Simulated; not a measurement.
Run report: AgCl, frequency calculation

The run: frequency calculation of AgCl. Method and program: PBEx+nonec/CRENBL, RKS, core potentials CRENBL.

The geometry was optimised with PBEx+nonec/CRENBL. Figures and captions count atoms from 1; the log counts them from 0 in places.

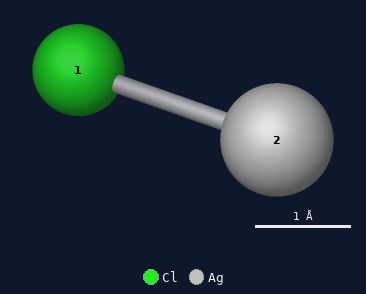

Fig. 1: The structure (ball-and-stick view, seen at an oblique angle; atoms are numbered from 1 in the order of the input). Sticks mark near contacts.

**Input**
```yaml
crystal:
  periodic: [false, false, false]
  atoms:
    - {symbol: Cl, position_ang: [1.052930, -0.400832, 0.523838]}
    - {symbol: Ag, position_ang: [-1.023430, 0.340732, -0.519838]}
basis:
  gaussian: {orbitals: CRENBL.json}
phonons: {temperatures: {t_min: 200, t_max: 1000, t_step: 200}}
hamiltonian:
  xc:
    text: |
      exchange = pbe_x
      correlation = 0
  pseudopotentials: {relativity: none}
```

Hardware: 1 thread of Arm Neoverse V2, 24 GiB of memory available, shared host.

Run as:
```bash
dft run molecule.yaml --threads 1 --pin off --max-ram 2610MiB --events-out events.jsonl --progress --plain --runs-dir runs
```

**Output**
```
Functional definition: unnamed
  exchange = pbe_x
  correlation = 0
495 factors; their error is unknown
mean field evaluation 1: about -4353.6217 eV, gradient 2.8e1 eV
mean field evaluation 2: about -4334.2728 eV, gradient 7.9e1 eV
mean field evaluation 4: about -4355.1206 eV, gradient 6.8e0 eV
mean field evaluation 8: about -4355.2828 eV, gradient 4.4e-2 eV
mean field -4355.28279032 eV, -160.0536904275 hartree, gradient 6.0e-6 eV, S^2 0.000000; 0 other end points of the search recorded, 0 dependent functions left out
the calculation of the forces begins
reference -4355.28284334 eV, -160.0536923759 hartree; 13, 13 occupied and 43, 43 virtual orbitals, 495 factors
these checks for a lower state are left out or cut short: stability, starts, cluster_reference, orbital_swaps, neighbouring_geometries, increment
495 factors; their error is unknown
mean field evaluation 16: about -4355.2842 eV, gradient 6.0e-2 eV
mean field -4355.28279032 eV, -160.0536904275 hartree, gradient 1.0e-6 eV, S^2 0.000000; 0 other end points of the search recorded, 0 dependent functions left out
the calculation of the forces begins
reference -4355.28284334 eV, -160.0536923759 hartree; 13, 13 occupied and 43, 43 virtual orbitals, 495 factors
these checks for a lower state are left out or cut short: stability, starts, cluster_reference, orbital_swaps, neighbouring_geometries, increment
495 factors; their error is unknown
mean field -4355.28279032 eV, -160.0536904275 hartree, gradient 1.0e-6 eV, S^2 0.000000; 0 other end points of the search recorded, 0 dependent functions left out
the calculation of the forces begins
reference -4355.28284334 eV, -160.0536923759 hartree; 13, 13 occupied and 43, 43 virtual orbitals, 495 factors
these checks for a lower state are left out or cut short: stability, starts, cluster_reference, orbital_swaps, neighbouring_geometries, increment
495 factors; their error is unknown
mean field evaluation 32: about -4355.2828 eV, gradient 9.0e-6 eV
mean field -4355.28279032 eV, -160.0536904275 hartree, gradient 1.0e-6 eV, S^2 0.000000; 0 other end points of the search recorded, 0 dependent functions left out
the calculation of the forces begins
reference -4355.28284334 eV, -160.0536923759 hartree; 13, 13 occupied and 43, 43 virtual orbitals, 495 factors
these checks for a lower state are left out or cut short: stability, starts, cluster_reference, orbital_swaps, neighbouring_geometries, increment
495 factors; their error is unknown
mean field -4355.28279032 eV, -160.0536904275 hartree, gradient 1.0e-6 eV, S^2 0.000000; 0 other end points of the search recorded, 0 dependent functions left out
the calculation of the forces begins
reference -4355.28284334 eV, -160.0536923759 hartree; 13, 13 occupied and 43, 43 virtual orbitals, 495 factors
these checks for a lower state are left out or cut short: stability, starts, cluster_reference, orbital_swaps, neighbouring_geometries, increment
495 factors; their error is unknown
mean field -4355.28276577 eV, -160.0536895254 hartree, gradient 1.5e-6 eV, S^2 0.000000; 0 other end points of the search recorded, 0 dependent functions left out
the calculation of the forces begins
reference -4355.28281877 eV, -160.0536914732 hartree; 13, 13 occupied and 43, 43 virtual orbitals, 495 factors
these checks for a lower state are left out or cut short: stability, starts, cluster_reference, orbital_swaps, neighbouring_geometries, increment
495 factors; their error is unknown
mean field -4355.28276526 eV, -160.0536895067 hartree, gradient 1.5e-6 eV, S^2 0.000000; 0 other end points of the search recorded, 0 dependent functions left out
the calculation of the forces begins
reference -4355.28281830 eV, -160.0536914557 hartree; 13, 13 occupied and 43, 43 virtual orbitals, 495 factors
these checks for a lower state are left out or cut short: stability, starts, cluster_reference, orbital_swaps, neighbouring_geometries, increment
495 factors; their error is unknown
mean field evaluation 64: about -4355.2828 eV, gradient 2.1e-6 eV
mean field -4355.28279032 eV, -160.0536904275 hartree, gradient 1.0e-6 eV, S^2 0.000000; 0 other end points of the search recorded, 0 dependent functions left out
the calculation of the forces begins
reference -4355.28284334 eV, -160.0536923759 hartree; 13, 13 occupied and 43, 43 virtual orbitals, 495 factors
these checks for a lower state are left out or cut short: stability, starts, cluster_reference, orbital_swaps, neighbouring_geometries, increment
495 factors; their error is unknown
mean field -4355.28279032 eV, -160.0536904275 hartree, gradient 1.0e-6 eV, S^2 0.000000; 0 other end points of the search recorded, 0 dependent functions left out
the calculation of the forces begins
reference -4355.28284334 eV, -160.0536923759 hartree; 13, 13 occupied and 43, 43 virtual orbitals, 495 factors
these checks for a lower state are left out or cut short: stability, starts, cluster_reference, orbital_swaps, neighbouring_geometries, increment
495 factors; their error is unknown
mean field -4355.28279032 eV, -160.0536904275 hartree, gradient 1.0e-6 eV, S^2 0.000000; 0 other end points of the search recorded, 0 dependent functions left out
the calculation of the forces begins
reference -4355.28284334 eV, -160.0536923759 hartree; 13, 13 occupied and 43, 43 virtual orbitals, 495 factors
these checks for a lower state are left out or cut short: stability, starts, cluster_reference, orbital_swaps, neighbouring_geometries, increment
495 factors; their error is unknown
mean field -4355.28279032 eV, -160.0536904275 hartree, gradient 1.0e-6 eV, S^2 0.000000; 0 other end points of the search recorded, 0 dependent functions left out
the calculation of the forces begins
reference -4355.28284334 eV, -160.0536923759 hartree; 13, 13 occupied and 43, 43 virtual orbitals, 495 factors
these checks for a lower state are left out or cut short: stability, starts, cluster_reference, orbital_swaps, neighbouring_geometries, increment
495 factors; their error is unknown
mean field -4355.28276526 eV, -160.0536895067 hartree, gradient 1.5e-6 eV, S^2 0.000000; 0 other end points of the search recorded, 0 dependent functions left out
the calculation of the forces begins
reference -4355.28281830 eV, -160.0536914557 hartree; 13, 13 occupied and 43, 43 virtual orbitals, 495 factors
these checks for a lower state are left out or cut short: stability, starts, cluster_reference, orbital_swaps, neighbouring_geometries, increment
495 factors; their error is unknown
mean field evaluation 96: about -4355.2842 eV, gradient 2.7e-1 eV
mean field -4355.28276577 eV, -160.0536895254 hartree, gradient 1.5e-6 eV, S^2 0.000000; 0 other end points of the search recorded, 0 dependent functions left out
the calculation of the forces begins
reference -4355.28281877 eV, -160.0536914732 hartree; 13, 13 occupied and 43, 43 virtual orbitals, 495 factors
Total energy: -4355.28284334 eV, -160.0536923759 hartree
Atom 0 at     1.052930    -0.400832     0.523838 Å, force     0.000057    -0.000020     0.000028 eV/Å
Atom 1 at    -1.023430     0.340732    -0.519838 Å, force    -0.000057     0.000020    -0.000028 eV/Å
Dipole moment:    -0.857086     0.306105    -0.430811 e Å
Vibrations: 284.42 cm⁻¹, zero-point energy 0.017632 eV
```

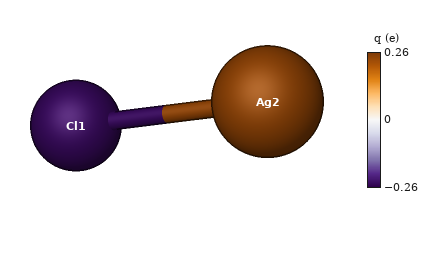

Fig. 2: Mulliken charges, as the colour of each atom (ball-and-stick view, seen at a tilt; atoms are numbered from 1 in the order of the input). By element: Cl −0.24 and Ag +0.24 e.

**Summary**

| quantity | value |
| --- | --- |
| outcome | converged |
| total energy | −160.053692 hartree |
| basis functions | 56 |
| largest force | 0.000 eV/Å |
| zero-point energy | 0.000648 hartree |
| dipole moment | 4.84 D |
| wavenumbers, lowest and highest | 284 cm⁻¹ |
| wall time | 6.3 s |
| peak memory | 0.1 GiB |
